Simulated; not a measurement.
CH4FOSi (charge +1)

Input

```
crystal:
  periodic: [false, false, false]
  atoms:
    - symbol: C
      position_ang: [-0.358701, 0.922461, 1.945068]
    - symbol: F
      position_ang: [-0.899637, -1.344222, 3.675342]
    - symbol: O
      position_ang: [-1.970509, -1.620536, 1.320022]
    - symbol: Si
      position_ang: [-1.104006, -0.692908, 2.259486]
    - symbol: H
      position_ang: [-0.565297, 1.285436, 0.927424]
    - symbol: H
      position_ang: [-0.745958, 1.642332, 2.688756]
    - symbol: H
      position_ang: [0.732217, 0.846363, 2.104439]
    - symbol: H
      position_ang: [-2.282480, -1.535871, 0.405531]
basis:
  gaussian:
    orbitals: def2-TZVPD
total_charge: 1
hamiltonian:
  xc: {name: PBE0}
output: {forces: true, orbitals: {seedname: orbitals}}
```

Run with:

```sh
dft run input.yaml --threads 1 --pin off --max-ram 2610MiB --events-out events.jsonl --progress --plain --runs-dir runs
```

Geometry: r2SCAN-D4/def2-SVP.

The calculation used isolated molecule in a Gaussian basis; Kohn-Sham density functional theory, functional PBE0.

What will maps of the electron density and electron localisation function show?

Si–F (1.57 Å): ρ is about 1.3 e/Å³ halfway; the ELF peaks at about 0.85 in the valence shell of F, 0.6 Å from its nucleus, and is about 0.45 at the midpoint.
Si–O (1.58 Å): the density is about 1.3 e/Å³ at the midpoint; the ELF peaks at about 0.85 between the atoms, as expected for a polar covalent bond.
C–Si (1.81 Å): ρ is about 1.1 e/Å³ halfway; the ELF peaks at about 0.95 between the atoms: a shared electron pair.
O–H (0.97 Å): ρ at the midpoint is about 3.8 e/Å³; the ELF climbs to about 1 towards the hydrogen, as it does in any bond to H: an ordinary covalent bond to hydrogen.

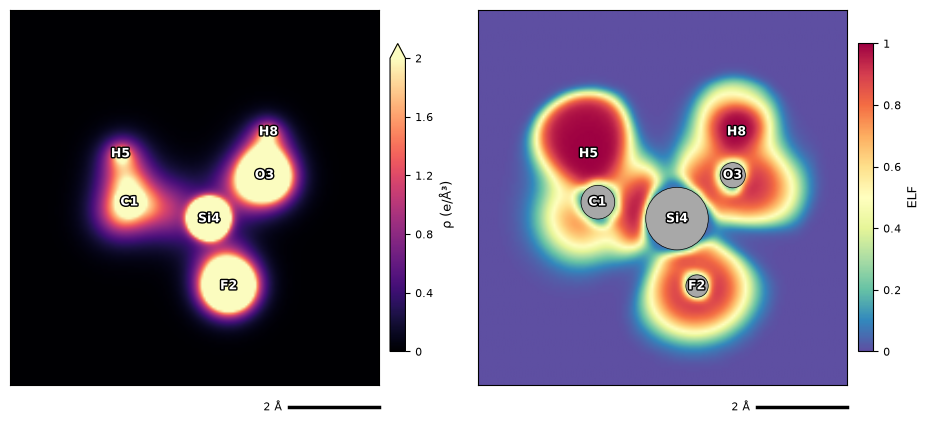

Computed electron density and electron localisation function on the plane of atoms C1, Si4 and F2, in this order. Grey discs cover the atomic cores in the ELF map. 

The run behind this (8 atoms in its input) took 16 s of wall time on one thread of AMD EPYC (Zen 3). The host was shared, so the time is rough. The program was a development build.
